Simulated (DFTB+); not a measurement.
Single-point calculation of C$_{2}$H$_{3}$F$_{2}$NSi

System: C$_{2}$H$_{3}$F$_{2}$NSi, SMILES N=C1C(F)[SiH]1F.
Method: GFN1-xTB, R-SCC, dispersion built in (DFTB+ 25.1).

The geometry comes from this level: GFN2-xTB.

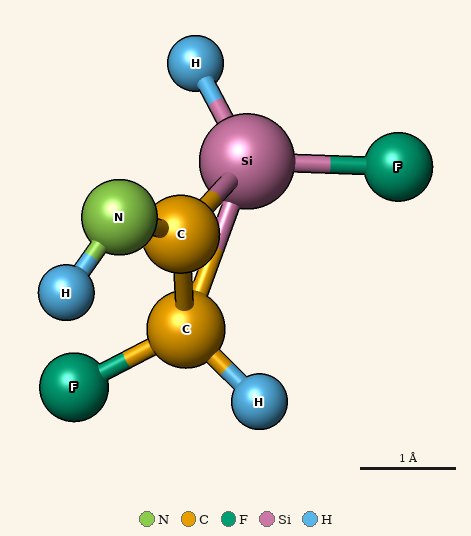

Figure 1. The structure as given in the input (ball-and-stick view, seen at a tilt).

Input (dftb_in.hsd):
```
Geometry = GenFormat {
  <<< "geo.gen"
}
Hamiltonian = xTB {
  Method = "GFN1-xTB"
  SCCTolerance = 1e-09
}
Options = {
  WriteResultsTag = Yes
}
ParserOptions = {
  ParserVersion = 14
}
```

File geo.gen:
```
9 C
N C F Si H
   1  1     -1.768580     -0.555050      0.790370
   2  2     -0.615560     -0.191910      0.484640
   3  2      0.488670     -0.593980     -0.483080
   4  3      0.107040     -1.127660     -1.693490
   5  4      0.519000      1.236390      0.099700
   6  3      1.800270      1.468050      1.044200
   7  5     -2.056670     -1.468900      0.433740
   8  5      1.277350     -1.220800     -0.066170
   9  5      0.248480      2.453850     -0.609920
```

Launch command:
```bash
dftb+ > run.log
```

Log:
```
|  DFTB+ development version (commit: a23bfb2)

Reading input file 'dftb_in.hsd'
Parser version: 14

--------------------------------------------------------------------------------

Processed input in HSD format written to 'dftb_pin.hsd'

Starting initialization...
--------------------------------------------------------------------------------
OpenMP threads:              1
Chosen random seed:          723899271
Current stacksize:           unlimited
Mode:                        Static calculation
Self consistent charges:     Yes
SCC-tolerance:                 0.100000E-08
Max. scc iterations:                    100
Shell resolved Hubbard:      Yes
Spin polarisation:           No
Nr. of up electrons:            17.000000
Nr. of down electrons:          17.000000
Periodic boundaries:         No
Electronic solver:           Relatively robust
Mixer:                       Broyden mixer
Mixing parameter:                  0.200000
Nr. of chrg. vec. in memory:            100
Max. SCC-cycles:                        100
tblite library version:      0.3.0
-> parametrization:          GFN1-xTB
-> repulsion:                Yes
-> dispersion:               Yes
-> halogen bonding:          Yes
-> electrostatics:           Yes
   -> isotropic:             Yes
   -> anisotropic:           No
   -> third-order:           Yes
Electronic temperature:              0.950045E-03 H      0.258520E-01 eV
Initial charges:             Set automatically (system chrg:   0.000E+00)
Included shells:             N:  s, p
                             C:  s, p
                             F:  s, p
                            Si:  s, p, d
                             H:  s, s2
Extra options:
                             Mulliken analysis

--------------------------------------------------------------------------------

***  Geometry step: 0

 iSCC Total electronic   Diff electronic      SCC error
    1   -0.21134650E+02    0.00000000E+00    0.13862656E+01
    2   -0.21258247E+02   -0.21134650E+02    0.79334396E+00
    3   -0.21266124E+02   -0.12359650E+00    0.52017370E+00
    4   -0.21288058E+02   -0.78778737E-02    0.23455189E+00
    5   -0.21297653E+02   -0.21933109E-01    0.47227519E-01
    6   -0.21298102E+02   -0.95957670E-02    0.42332934E-01
    7   -0.21298540E+02   -0.44873900E-03    0.21091027E-01
    8   -0.21298748E+02   -0.43795890E-03    0.43337195E-02
    9   -0.21298754E+02   -0.20751524E-03    0.18067362E-02
   10   -0.21298756E+02   -0.67648126E-05    0.21893244E-03
   11   -0.21298756E+02   -0.12661546E-05    0.26321749E-03
   12   -0.21298756E+02    0.25346093E-07    0.11930745E-03
   13   -0.21298756E+02   -0.27600791E-07    0.18098959E-04
   14   -0.21298756E+02   -0.59298877E-08    0.11105380E-04
   15   -0.21298756E+02   -0.30965452E-10    0.85087403E-05
   16   -0.21298756E+02   -0.22254198E-10    0.17280807E-05
   17   -0.21298756E+02   -0.31992187E-10    0.12112465E-05
   18   -0.21298756E+02   -0.54001248E-12    0.57786791E-08
   19   -0.21298756E+02   -0.60396133E-12    0.34446253E-08
   20   -0.21298756E+02    0.35527137E-14    0.49118487E-11

Total Energy:                      -21.1551099560 H         -575.6598 eV
Extrapolated to 0K:                -21.1551099560 H         -575.6598 eV
Total Mermin free energy:          -21.1551099560 H         -575.6598 eV
Force related energy:              -21.1551099560 H         -575.6598 eV

--------------------------------------------------------------------------------
--------------------------------------------------------------------------------
SCC                                    +       0.02 ( 83.5%)       0.04 ( 92.7%)
--------------------------------------------------------------------------------
Missing                                +       0.00 ( 16.5%)       0.00 (  7.3%)
Total                                  =       0.02 (100.0%)       0.04 (100.0%)
--------------------------------------------------------------------------------
```

File detailed.out:
```
Fermi distribution function

Calculation with static geometry

********************************************************************************
 iSCC Total electronic   Diff electronic      SCC error
   20   -0.21298756E+02    0.35527137E-14    0.49118487E-11
********************************************************************************

 Total charge:    -0.00000000

 Atomic gross charges (e)
 Atom           Charge
    1      -0.37998538
    2       0.11105383
    3       0.11398818
    4      -0.29486430
    5       0.41216094
    6      -0.22446898
    7       0.21125331
    8       0.05074173
    9       0.00012068

Nr. of electrons (up):     34.00000000
Atom populations (up)
 Atom       Population
    1       5.37998538
    2       3.88894617
    3       3.88601182
    4       7.29486430
    5       3.58783906
    6       7.22446898
    7       0.78874669
    8       0.94925827
    9       0.99987932

l-shell populations (up)
 Atom Sh.   l       Population
    1   1   0       1.53589438
    1   2   1       3.84409101
    2   1   0       1.06275443
    2   2   1       2.82619174
    3   1   0       1.04455547
    3   2   1       2.84145635
    4   1   0       1.83406623
    4   2   1       5.46079808
    5   1   0       1.22981177
    5   2   1       1.53573848
    5   3   2       0.82228882
    6   1   0       1.76912706
    6   2   1       5.45534192
    7   1   0       0.76273358
    7   2   0       0.02601311
    8   1   0       0.93339066
    8   2   0       0.01586761
    9   1   0       0.99921707
    9   2   0       0.00066225

Orbital populations (up)
 Atom Sh.   l   m       Population  Label
    1   1   0   0       1.53589438  s
    1   2   1  -1       1.25802741  p_y
    1   2   1   0       1.29547950  p_z
    1   2   1   1       1.29058409  p_x
    2   1   0   0       1.06275443  s
    2   2   1  -1       1.02788946  p_y
    2   2   1   0       0.92451833  p_z
    2   2   1   1       0.87378395  p_x
    3   1   0   0       1.04455547  s
    3   2   1  -1       1.06734640  p_y
    3   2   1   0       0.76926879  p_z
    3   2   1   1       1.00484117  p_x
    4   1   0   0       1.83406623  s
    4   2   1  -1       1.90516360  p_y
    4   2   1   0       1.61365627  p_z
    4   2   1   1       1.94197821  p_x
    5   1   0   0       1.22981177  s
    5   2   1  -1       0.58320897  p_y
    5   2   1   0       0.52388702  p_z
    5   2   1   1       0.42864248  p_x
    5   3   2  -2       0.11205212  d_xy
    5   3   2  -1       0.15459386  d_yz
    5   3   2   0       0.21893639  d_z2
    5   3   2   1       0.16673213  d_xz
    5   3   2   2       0.16997433  d_x2-y2
    6   1   0   0       1.76912706  s
    6   2   1  -1       1.84100881  p_y
    6   2   1   0       1.81640052  p_z
    6   2   1   1       1.79793259  p_x
    7   1   0   0       0.76273358  s
    7   2   0   0       0.02601311  s2
    8   1   0   0       0.93339066  s
    8   2   0   0       0.01586761  s2
    9   1   0   0       0.99921707  s
    9   2   0   0       0.00066225  s2

Fermi level:                        -0.3459331397 H           -9.4133 eV
Band energy:                       -19.9126392581 H         -541.8505 eV
TS:                                  0.0000000000 H            0.0000 eV
Band free energy (E-TS):           -19.9126392581 H         -541.8505 eV
Extrapolated E(0K):                -19.9126392581 H         -541.8505 eV
Input / Output electrons (q):     34.0000000000     34.0000000000

Energy H0:                         -21.3431675519 H         -580.7771 eV
Energy SCC:                          0.0444119628 H            1.2085 eV
Total Electronic energy:           -21.2987555891 H         -579.5686 eV
Repulsive energy:                    0.1464969377 H            3.9864 eV
Halogen correction energy:           0.0000000000 H            0.0000 eV
Total energy:                      -21.1551099560 H         -575.6598 eV
Extrapolated to 0:                 -21.1551099560 H         -575.6598 eV
Total Mermin free energy:          -21.1551099560 H         -575.6598 eV
Force related energy:              -21.1551099560 H         -575.6598 eV

Non-constrained calculation

SCC converged

Dipole moment:    0.31538075    0.34888979   -0.12795737 au
Dipole moment:    0.80161797    0.88678946   -0.32523521 Debye
```

File band.out:
```
 KPT            1  SPIN            1  KWEIGHT    1.0000000000000000
     1    -23.4941  2.00000
     2    -22.5254  2.00000
     3    -20.5107  2.00000
     4    -18.0766  2.00000
     5    -16.6940  2.00000
     6    -16.0799  2.00000
     7    -15.6626  2.00000
     8    -15.5895  2.00000
     9    -15.4845  2.00000
    10    -15.3055  2.00000
    11    -15.0559  2.00000
    12    -14.4711  2.00000
    13    -13.5504  2.00000
    14    -13.4007  2.00000
    15    -12.9862  2.00000
    16    -11.2692  2.00000
    17    -10.7687  2.00000
    18     -8.0580  0.00000
    19     -6.0975  0.00000
    20     -5.5334  0.00000
    21     -3.7554  0.00000
    22     -2.8695  0.00000
    23     -2.4452  0.00000
    24     -2.0001  0.00000
    25     -1.1205  0.00000
    26     -0.3809  0.00000
    27      1.3216  0.00000
    28      2.5912  0.00000
    29      8.1859  0.00000
    30      9.2153  0.00000
    31      9.9828  0.00000
    32     11.4273  0.00000
    33     18.5598  0.00000
    34     24.5645  0.00000
    35     38.5513  0.00000
```

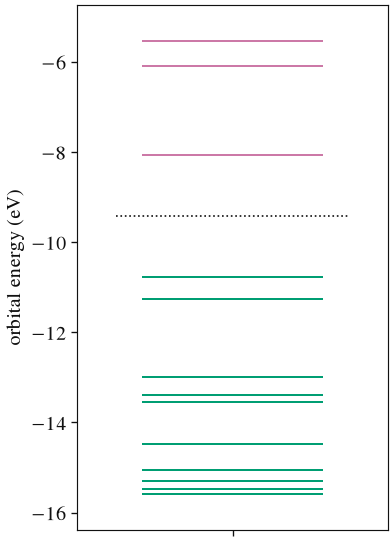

Figure 2. Orbital energies near the frontier; the dotted line parts filled from empty levels, and levels within 0.02 eV of each other stand side by side. Highest filled −10.77 eV, lowest empty −8.06 eV, 2.71 eV apart.

Summary:

```json
{"quantity": "outcome", "value": "converged"}
{"quantity": "Mermin free energy", "value": "−21.155110 hartree"}
{"quantity": "basis functions", "value": "35"}
{"quantity": "HOMO", "value": "−10.77 eV"}
{"quantity": "LUMO", "value": "−8.06 eV"}
{"quantity": "dipole moment", "value": "1.24 D"}
{"quantity": "hardware", "value": "1 thread of AMD EPYC (Zen 3), 32 GiB of memory available, shared host"}
{"quantity": "peak memory", "value": "0.071 GiB"}
```

Remarks:

Settings chosen away from the usual ones: scf_conv.

Time and hardware: the DFTB+ run behind this (9 atoms in its input) took 0.08 s on one thread of AMD EPYC 7R43 (Zen 3). The machine was shared, so the time is rough.
